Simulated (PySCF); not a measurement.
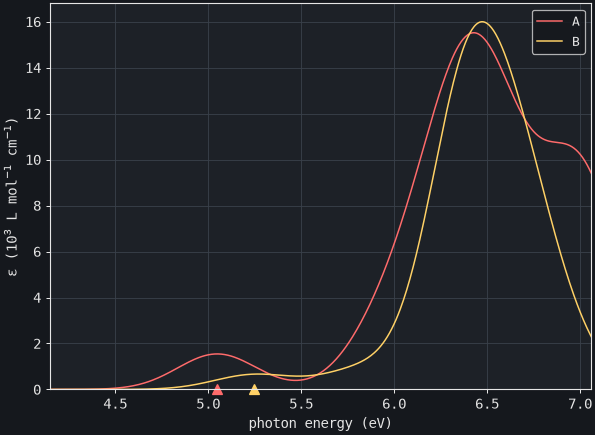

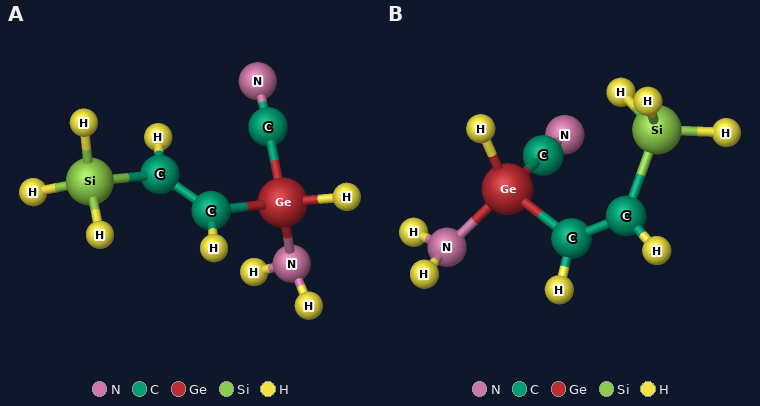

Related molecules: A is C₃H₈GeN₂Si, SMILES N#[C][Ge@H]([NH2])/[CH]=C/[SiH3], singlet; B is C₃H₈GeN₂Si, SMILES N#[C][Ge@@H]([NH2])/[CH]=C\[SiH3], singlet. Vertical TDDFT absorption, B3LYP/def2-SVPD in PySCF 2.14.0, at a GFN2-xTB geometry (no frequency check); Gaussians of 1/e half-width 0.30 eV, triangles mark S1, and the range ends where the computed states of one molecule run out.

Question: How does the lowest singlet move?

Answer: A: 5.05 eV (f = 0.029, mainly HOMO → LUMO (95 %)); B: 5.25 eV (f = 0.012, mainly HOMO → LUMO (97 %)). From A to B it shifts 0.20 eV to the blue.

Question: And the brightest state of each within the range drawn?

Answer: A: S4 at 6.42 eV, f = 0.12; B: S4 at 6.40 eV, f = 0.23.

Limits of at least one run: core orbitals are frozen in the response; one conformer of a flexible molecule; the tight-binding geometry is rougher than a DFT one and adds to the error.

Timing: of two timed runs behind this (TDDFT B3LYP/def2-SVPD; inputs of 15 atoms), the shorter took 59 s of wall time and the longer 60 s, on one thread of Arm Neoverse V2. The hosts were shared, so the times are rough.
